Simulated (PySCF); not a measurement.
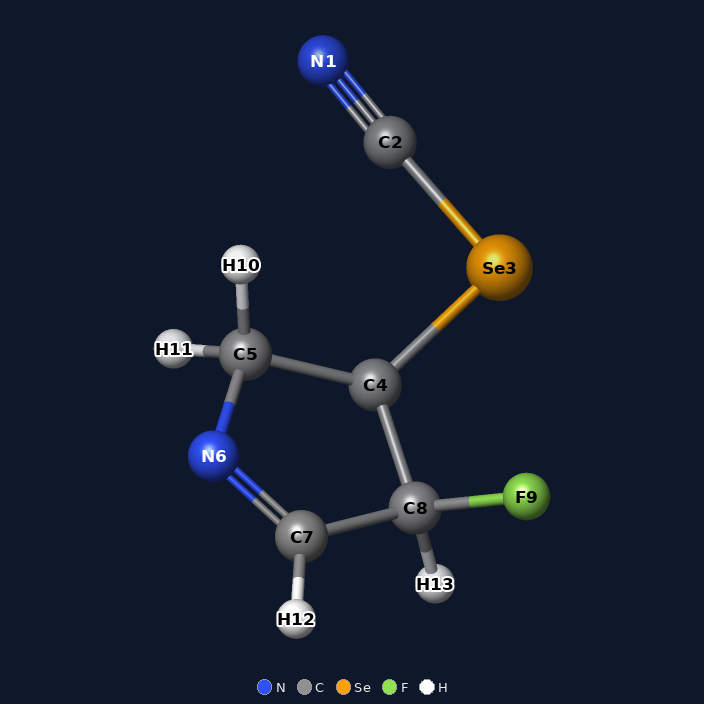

State: neutral, doublet. The computed structure is the end point of a GFN2-xTB optimisation. No frequency run is at hand to confirm it as a minimum. Method: UKS B3LYP, def2-TZVP-core on Se, pcH-1 on C F H N, non-relativistic (PySCF 2.14.0).

Give the isotropic hyperfine couplings (Fermi-contact term alone) of N1, C2, C4, C5, N6, C7, C8, F9, H10, H11, H12, H13.

| atom | isotope | a_iso (MHz) |
| --- | --- | --- |
| N1 | 14N | 0.8 |
| C2 | 13C | 0.1 |
| C4 | 13C | 161.9 |
| C5 | 13C | −7.6 |
| N6 | 14N | 0.3 |
| C7 | 13C | 10.7 |
| C8 | 13C | −4.4 |
| F9 | 19F | 147.9 |
| H10 | 1H | 56.7 |
| H11 | 1H | 64.8 |
| H12 | 1H | −0.8 |
| H13 | 1H | 73.0 |

The geometry is semi-empirical. Around Se such bond lengths and angles can be off by a tenth of an ångström or more and by several degrees, and values that hang on the shape move with them.

Cost: the PySCF run behind this (13 atoms in its input) took 4.2 min of wall time on one thread of Arm Neoverse V2, with a peak memory of 1.4 GiB. The host was shared, so the time is rough.
